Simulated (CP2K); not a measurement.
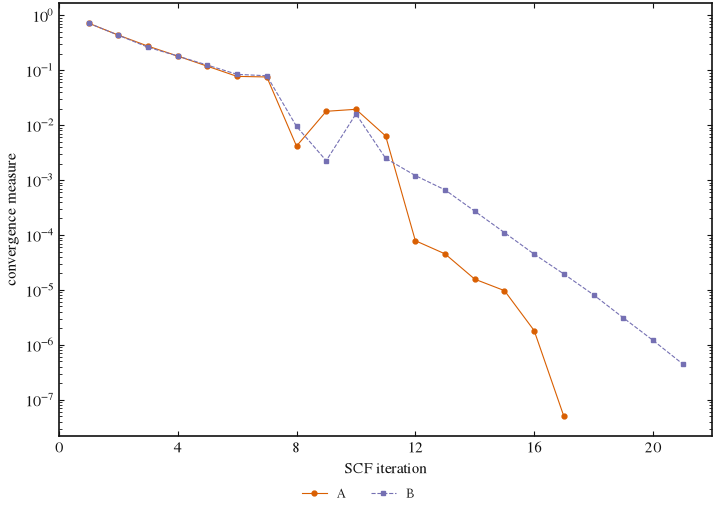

Two SCF runs that differ in one setting.
- system: tetramethyl-1,3-cyclobutanedione (SMILES CC1(C)C(=O)C(C)(C)C1=O)
- method: CP2K, RHF PDG

A: usual settings
B: level_shift set to 0.3

How did each SCF end?

Run A converged in 17 iterations. Run B converged in 21 iterations. A level shift pushes the empty orbitals up, which shortens each step: safer, but slower. Both end at the same energy within 1 meV.

Two timed runs behind this (inputs of 22 atoms) took 0.22 s of wall time each, on one thread of Arm Neoverse V2. Launch command of the longer: `OMP_NUM_THREADS=1 cp2k.psmp job.inp > job.out`. The hosts were shared with other jobs.
